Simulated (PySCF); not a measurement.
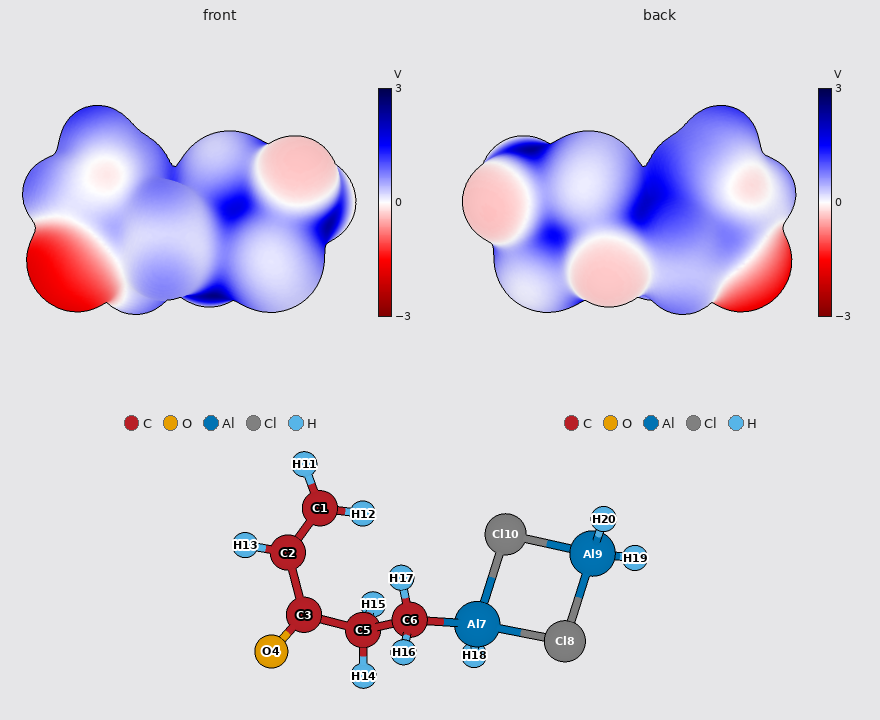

Figure. C5H10Al2Cl2O (SMILES C=CC(=O)C[CH2][AlH-]1[Cl+][AlH2-][Cl+]1). The electrostatic potential painted on the density surface at 0.002 e/bohr³, seen from the front and from behind; red is negative and blue positive. The bare structure is drawn below in the same view.

Geometry: GFN2-xTB.

Computed with PBE0/pcSseg-1, SCF density, gas phase, non-relativistic (PySCF 2.14.0).

```xyz
20

C    -2.5466    0.2551    1.0347
C    -2.9912   -0.2773   -0.0958
C    -2.2247   -0.4426   -1.3526
O    -2.7332   -0.9671   -2.3196
C    -0.7870    0.0110   -1.3567
C     0.0968   -1.0731   -0.6857
Al    1.6955    0.0808   -0.4799
Cl    3.6863   -0.7737   -0.1743
Al    3.7600    0.0431    1.8588
Cl    1.7700    0.8743    1.6081
H    -3.1832    0.3357    1.9004
H    -1.5415    0.6276    1.1549
H    -4.0094   -0.6383   -0.1676
H    -0.4599    0.1539   -2.3883
H    -0.6761    0.9694   -0.8372
H     0.1217   -1.9502   -1.3403
H    -0.3950   -1.4147    0.2356
H     1.9211    1.3378   -1.3427
H     4.8016    1.1774    1.8997
H     3.6894   -1.1379    2.8455
```

**Which sites attract a positive test charge, and which a negative one?**

A positive charge is drawn to the negative regions and a negative charge to the positive ones. The most negative region (about −1.7 V) lies over O4, the most positive (about +2.3 V) over Al7 and Al9. O4 is a likely acceptor of a hydrogen bond.

Cost: the PBE0/pcSseg-1 NMR shielding run behind this (20 atoms in its input) took 2.4 min of wall time on one thread of Arm Neoverse N1, with a peak memory of 1.2 GiB. The host was shared with other jobs, which can slow a run.
